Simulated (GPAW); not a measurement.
# STM contrast on 1T-SnSSe monolayer

Aim: Tersoff-Hamann images of 1T-SnSSe monolayer at several biases.

Method: GPAW, PAW setups; layer in a repeated cell with vacuum, relaxation of atoms and in-plane cell, in the first sound run; inputs show where later runs differ, in GPAW 26.7.0.

### Step 1. The structure

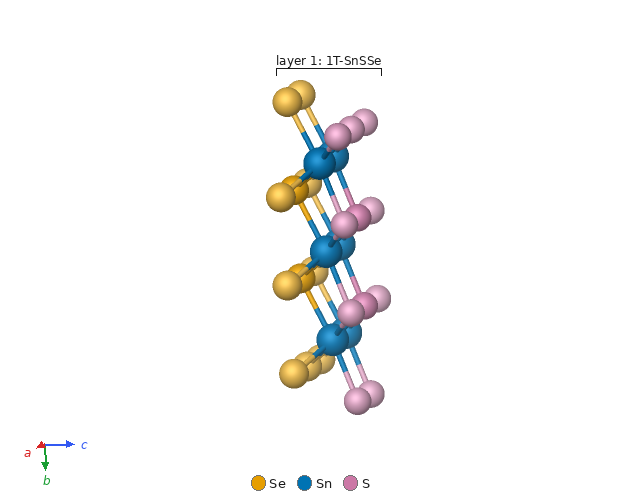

The starting structure, seen from the side, with the c axis across the page (selenium orange, tin blue, sulfur pink). 1×2×1 cells are drawn. Some periodic images of atoms are drawn too.

The cell holds 3 atoms: 1 Se, 1 Sn and 1 S. Cell: a = 3.785 Å, b = 3.785 Å, c = 18.048 Å, α = 90.0°, β = 90.0°, γ = 120.0°. Vacuum lies along c.

### Step 2. Relaxation

The atoms are relaxed first, since the surface dipole, and with it the work function, follows the positions of the outer layers.

The input, run.py:

```python
import json
import numpy as np
from ase import Atoms
from ase.filters import FrechetCellFilter
from ase.optimize import BFGS
from gpaw import GPAW, PW

slab = Atoms(
    ['Se', 'Sn', 'S'],
    positions=[
        [1.89250, 1.09264, 8.00000],
        [0.00000, 0.00000, 9.15344],
        [-0.00000, 2.18527, 10.04787]],
    cell=[[3.785, 0.0, 0.0], [-1.8925, 3.27791, 0.0], [0.0, 0.0, 18.0479]],
    pbc=[True, True, True])

slab.calc = GPAW(mode=PW(600), xc='PBE', kpts={'size': (9, 9, 1), 'gamma': True},
                 occupations={'name': 'fermi-dirac', 'width': 0.05}, nbands='200%',
                 convergence={'density': 1e-05}, maxiter=200,
                 symmetry={'tolerance': 1e-3}, txt='slab.txt')
result = {}
# The in-plane cell is free; stress needs a cell that repeats along all three vectors
path = []
opt = BFGS(FrechetCellFilter(slab, mask=[1, 1, 0, 0, 0, 1]), maxstep=0.2)
opt.attach(lambda: path.append((slab.get_potential_energy(), slab.positions.tolist(), slab.get_forces().tolist())))
result['relaxed'] = bool(opt.run(fmax=0.02, steps=45))
result['path'] = path
result['cell'] = slab.cell.tolist()
print('in-plane lattice', slab.cell.cellpar().round(4)[[0, 1, 5]])
energy = slab.get_potential_energy()
fermi = slab.calc.get_fermi_level()
v = slab.calc.get_electrostatic_potential().mean((0, 1)) - fermi
n = slab.calc.get_pseudo_density().mean((0, 1))
L = slab.cell[2, 2]
z = np.arange(len(v)) * L / len(v)
low, high = slab.positions[:, 2].min(), slab.positions[:, 2].max()
below, above = np.interp([low - 5.8, high + 5.8], z, v)
slopes = [np.interp(x, z, np.gradient(v, z)) for x in (low - 5.8, high + 5.8)]
eps = np.array([[slab.calc.get_eigenvalues(k, s) for k in range(len(slab.calc.get_ibz_k_points()))]
                for s in range(slab.calc.get_number_of_spins())]) - fermi
top, bottom = eps[eps < 0].max(), eps[eps > 0].min()
dipole = slab.get_dipole_moment()[2]
print(f'energy {energy:.4f} eV, Fermi level {fermi:.4f} eV, dipole {dipole:.5f} e A')
print(f'potential 5.8 A off the faces, from the Fermi level: lower {below:.4f} eV, upper {above:.4f} eV')
print(f'slope of the potential there: lower {slopes[0]:.5f}, upper {slopes[1]:.5f} eV/A')
print(f'nearest levels on the mesh: {top:.4f} and {bottom:.4f} eV')
print('magnetic moment', round(slab.get_magnetic_moment(), 3))
result.update(energy=energy, fermi=fermi, dipole=dipole, below=below, above=above, slopes=slopes, edges=[top, bottom],
              z=z.tolist(), v=v.tolist(), n=n.tolist(), positions=slab.positions.tolist(),
              forces=slab.get_forces(apply_constraint=False).tolist(), moments=slab.get_magnetic_moments().tolist())
json.dump(result, open('result.json', 'w'))
```

On the command line:

```
$ OMP_NUM_THREADS=1 OPENBLAS_NUM_THREADS=1 python run.py
```

Log:

```text
Step          Energy          fmax
BFGS:    0      -10.023617        5.205876
BFGS:    1      -11.199655        3.625857
BFGS:    2      -12.161005        1.676422
BFGS:    3      -12.313116        0.986805
BFGS:    4      -12.374845        0.921521
BFGS:    5      -12.440333        1.104988
BFGS:    6      -12.533251        1.078844
BFGS:    7      -12.622398        0.737424
BFGS:    8      -12.696544        0.413280
BFGS:    9      -12.704885        0.190312
BFGS:   10      -12.705721        0.111110
BFGS:   11      -12.706190        0.003885
in-plane lattice [  3.7808   3.7808 120.    ]
energy -12.7062 eV, Fermi level -2.0919 eV, dipole -0.03154 e A
potential 5.8 A off the faces, from the Fermi level: lower 5.6771 eV, upper 5.7635 eV
slope of the potential there: lower -0.02558, upper -0.02558 eV/A
nearest levels on the mesh: -0.5234 and 0.5176 eV
magnetic moment 0.0
```

Elapsed: 10 min, on 1 thread of Arm Neoverse V1, shared host; peak memory 0.39 GiB.

Numbers from this step:

```
dipole along the normal                    : -0.03154 e·Å
levels nearest the Fermi level on the mesh : -0.5234, 0.5176 eV from the Fermi level
```

The electrostatic potential energy of an electron (without an applied field's), less the Fermi level, planar mean by z:

```
z (Å)  electrostatic potential energy of an electron (without an applied field's), less the Fermi level, planar mean (eV)
    0                                                                                                                5.72
    2                                                                                                                5.67
    4                                                                                                                5.62
    6                                                                                                                5.09
    8                                                                                                               -5.96
   10                                                                                                               -5.04
   12                                                                                                                5.42
   14                                                                                                                5.82
   16                                                                                                                5.77
```

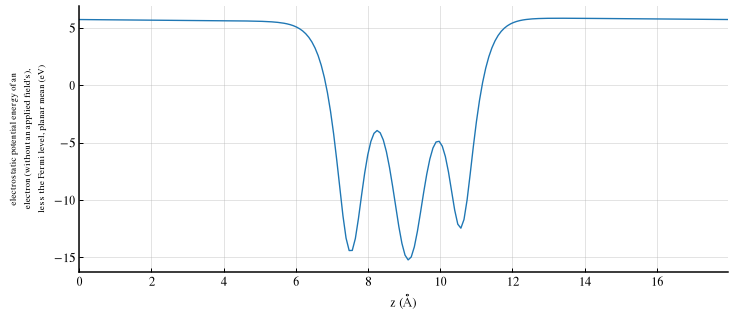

Electrostatic potential energy of an electron (without an applied field's), less the Fermi level, planar mean, plotted against z.

The pseudo valence density, planar mean by z:

```
z (Å)  pseudo valence density, planar mean (e/Å³)
    4                                      6.2e-5
    5                                     0.00119
    6                                      0.0237
    7                                       0.276
    8                                       0.360
    9                                        1.06
   10                                       0.375
   11                                       0.285
   12                                      0.0247
   13                                     0.00111
   14                                      5.3e-5
```

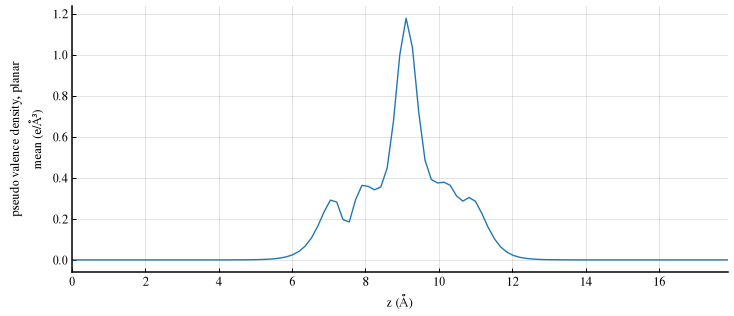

Pseudo valence density, planar mean, plotted against z.

The relaxation lowered the energy of the cell by 2.68 eV (energies extrapolated to zero smearing; the optimiser's log prints free energies). The largest force left on a free atom is 0.0039 eV/Å.

### Step 3. The slab's potential

The work function is the vacuum plateau of the electrostatic potential less the Fermi level; a dipole layer lets the two faces have plateaus of their own.

This step: GPAW, PAW setups; slab in vacuum (GPAW 26.7.0).

The cell differs from the one that the last finished run ended in (c 18.048 → 19.070 Å).

The input, run.py:

```python
import json
import numpy as np
from ase import Atoms
from ase.dft.stm import STM
from gpaw import GPAW, PW

slab = Atoms(
    ['Se', 'Sn', 'S'],
    positions=[
        [1.89039, 1.09142, 8.00000],
        [0.00000, -0.00000, 9.61268],
        [-0.00000, 2.18283, 11.06959]],
    cell=[[3.78077, -0.0, 0.0], [-1.89039, 3.27425, 0.0], [0.0, 0.0, 19.0696]],
    pbc=[True, True, False])

slab.calc = GPAW(mode=PW(400), xc='PBE', kpts={'size': (9, 9, 1), 'gamma': True},
                 occupations={'name': 'fermi-dirac', 'width': 0.05}, nbands='200%',
                 convergence={'density': 1e-05}, maxiter=200,
                 poissonsolver={'dipolelayer': 'xy'},
                 symmetry={'tolerance': 1e-3}, txt='slab.txt')
result = {}
energy = slab.get_potential_energy()
fermi = slab.calc.get_fermi_level()
v = slab.calc.get_electrostatic_potential().mean((0, 1)) - fermi
n = slab.calc.get_pseudo_density().mean((0, 1))
L = slab.cell[2, 2]
z = np.arange(len(v)) * L / len(v)
low, high = slab.positions[:, 2].min(), slab.positions[:, 2].max()
below, above = np.interp([low - 5.8, high + 5.8], z, v)
slopes = [np.interp(x, z, np.gradient(v, z)) for x in (low - 5.8, high + 5.8)]
eps = np.array([[slab.calc.get_eigenvalues(k, s) for k in range(len(slab.calc.get_ibz_k_points()))]
                for s in range(slab.calc.get_number_of_spins())]) - fermi
top, bottom = eps[eps < 0].max(), eps[eps > 0].min()
dipole = slab.get_dipole_moment()[2]
print(f'energy {energy:.4f} eV, Fermi level {fermi:.4f} eV, dipole {dipole:.5f} e A')
print(f'potential 5.8 A off the faces, from the Fermi level: lower {below:.4f} eV, upper {above:.4f} eV')
print(f'slope of the potential there: lower {slopes[0]:.5f}, upper {slopes[1]:.5f} eV/A')
print(f'nearest levels on the mesh: {top:.4f} and {bottom:.4f} eV')
print('magnetic moment', round(slab.get_magnetic_moment(), 3))
result.update(energy=energy, fermi=fermi, dipole=dipole, below=below, above=above, slopes=slopes, edges=[top, bottom],
              z=z.tolist(), v=v.tolist(), n=n.tolist(), positions=slab.positions.tolist(),
              forces=slab.get_forces(apply_constraint=False).tolist(), moments=slab.get_magnetic_moments().tolist())

# Images need the states of the whole zone, up to time reversal
slab.calc = slab.calc.fixed_density(symmetry={'point_group': False}, txt='states.txt', nbands='260%',
                                    convergence={'bands': 'CBM+0.8'})
stm = STM(slab)
result['stm'] = []
for bias in [-0.5, 0.5]:
    height = high + 3.0
    current = stm.get_averaged_current(bias, height)
    x, y, h = stm.scan(bias, current)
    i, f = divmod(height / L * stm.ldos.shape[2], 1)
    I = abs((1 - f) * stm.ldos[:, :, int(i)] + f * stm.ldos[:, :, int(i) + 1])
    print(f'bias {bias} V: mean current at 3.0 A {current:.4e}, corrugation {np.ptp(h):.4f} A')
    result['stm'].append(dict(bias=bias, current=current, h=(h - high).tolist(), I=I.tolist()))
json.dump(result, open('result.json', 'w'))
```

Log:

```text
energy -12.5563 eV, Fermi level -2.2905 eV, dipole -0.02286 e A
potential 5.8 A off the faces, from the Fermi level: lower 5.5591 eV, upper 5.8923 eV
slope of the potential there: lower -0.00004, upper 0.00002 eV/A
nearest levels on the mesh: -0.5228 and 0.5168 eV
magnetic moment 0.0
bias -0.5 V: mean current at 3.0 A 0.0000e+00, corrugation 0.0000 A
bias 0.5 V: mean current at 3.0 A 0.0000e+00, corrugation 0.0000 A
```

The job ended after 98 s (1 thread; peak memory 0.37 GiB).

Numbers from this step:

| Quantity | Value |
| --- | --- |
| dipole along the normal | -0.02286 e·Å |
| levels nearest the Fermi level on the mesh | -0.5228, 0.5168 eV from the Fermi level |
| upper work function | 5.892 eV |
| lower work function | 5.559 eV |
| upper ionisation energy | 6.415 eV |

The electrostatic potential energy of an electron (without an applied field's), less the Fermi level, planar mean by z:

```
z (Å)  electrostatic potential energy of an electron (without an applied field's), less the Fermi level, planar mean (eV)
    0                                                                                                                5.73
    1                                                                                                                5.56
    2                                                                                                                5.56
    3                                                                                                                5.56
    4                                                                                                                5.56
    5                                                                                                                5.55
    6                                                                                                                5.45
    7                                                                                                                3.40
    8                                                                                                               -14.3
    9                                                                                                               -5.78
   10                                                                                                               -10.0
   11                                                                                                               -12.2
   12                                                                                                                3.79
   13                                                                                                                5.80
   14                                                                                                                5.89
   15                                                                                                                5.89
   16                                                                                                                5.89
   17                                                                                                                5.89
   18                                                                                                                5.89
```

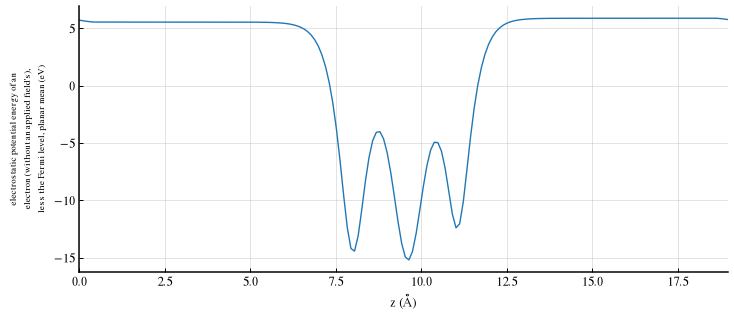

Electrostatic potential energy of an electron (without an applied field's), less the Fermi level, planar mean against z.

Pseudo valence density, planar mean against z:

```
z (Å)  pseudo valence density, planar mean (e/Å³)
    4                                      1.3e-5
    6                                     0.00561
    8                                       0.192
   10                                       0.651
   12                                       0.108
   14                                      2.3e-4
   16                                           0
```

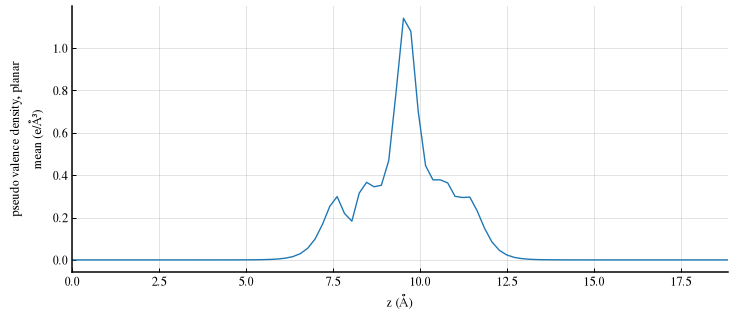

Pseudo valence density, planar mean, plotted against z.

The layer is gapped, so the Fermi level lies somewhere inside the gap, set by smearing and numerics, and these work functions are no property of the material; the band edges below the vacuum level are. The potential is flat to 3.8e-5 eV/Å where it is read, so the vacuum is wide enough. At -0.5 and 0.5 V the search found no usable constant-current contour near the set height, since the window lies inside the gap and carries no current, so the printed corrugation is no image; it is left out.

### Step 4. What came out

- work function, upper and lower face (Fermi level placed in the gap by the smearing): 5.892 and 5.559 eV
- ionisation energy from the upper face (highest filled level on the mesh): 6.42 eV
- electron affinity from the upper face (lowest empty Kohn-Sham level on the mesh): 5.38 eV
- dipole along the normal: -0.0229 e Å

**Reading.** With plane waves and PBE the ionisation energy from the upper face is 6.42 eV and the Kohn-Sham electron affinity 5.38 eV. The two faces differ by 0.33 eV, the step that the slab's dipole makes (e p/(ε0 A) gives 0.33 eV), so the dipole layer is needed. The levels nearest the Fermi level on the mesh lie 1.04 eV apart, so the slab is gapped there: the smearing puts the Fermi level inside the gap, and from either face the ionisation energy is the work function plus 0.52 eV. Both are Kohn-Sham levels on the mesh, and semilocal gaps are too small, so the affinity tends to come out too large and the ionisation energy too small. The relaxation of atoms and cell ran in a fully periodic cell without the dipole layer, so the atoms of this polar layer felt a small spurious field. The layer's cell and atoms come from the relaxation; spin-orbit coupling and temperature are left out.

[Logs are printed without paths, hosts, clocks, repeated set-up lines and the standing remarks that a program may print on its own settings, such as how far it seeks lower states.]

[Hosts, paths, dates, database ids (printed as entryN), source tags and the programs' standing remarks are cut or masked in the printed files.]
